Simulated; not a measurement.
# Al/LiF/Al, plane by plane

A film of LiF between Al on both sides, with empty space beyond the electrodes. The picture shows the structure after relaxing the atoms with PBE.

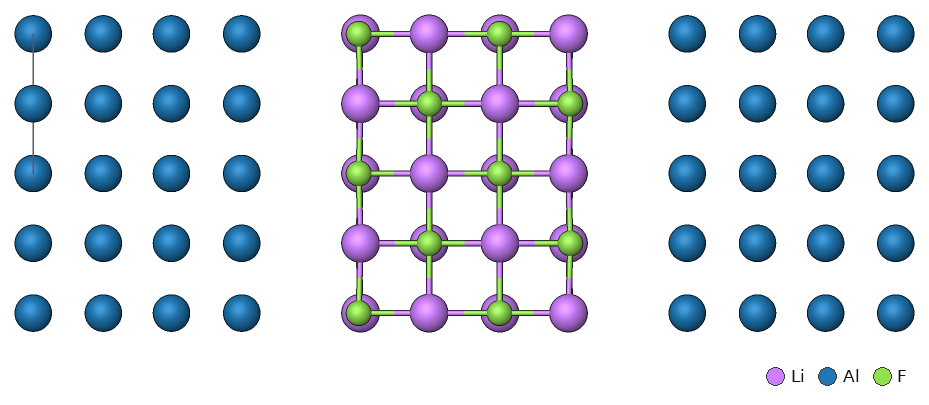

LiF has the rock-salt structure here. Left to right the picture shows four planes of Al, four planes that hold Li and F, and four planes of Al. From its first to its last plane the LiF film measures 6.09 Å. On both sides the electrode's nearest plane stands 3.42 Å away. To share one net in the plane, the materials are stretched (+) or compressed (−) along the interface: Al by +0.4 % and LiF by −0.4 %.

| plane | atoms | distance to the next (Å) |
| --- | --- | --- |
| 1 | 2 Al | 2.04 |
| 2 | 2 Al | 1.98 |
| 3 | 2 Al | 2.04 |
| 4 | 2 Al | 3.42 |
| 5 | 2 F and 2 Li | 2.02 |
| 6 | 2 F and 2 Li | 2.05 |
| 7 | 2 F and 2 Li | 2.02 |
| 8 | 2 F and 2 Li | 3.42 |
| 9 | 2 Al | 2.04 |
| 10 | 2 Al | 1.98 |
| 11 | 2 Al | 2.04 |
| 12 | 2 Al |  |

Cost of the run (relaxation of atoms, PBE, LiAl2F, 32 atoms, k-mesh 6×6×1, cutoff 420 eV): 8.7 s of wall time on 1 × NVIDIA GB200 (shared by up to 2 runs) with 8 threads of Arm Neoverse V2, shared host.
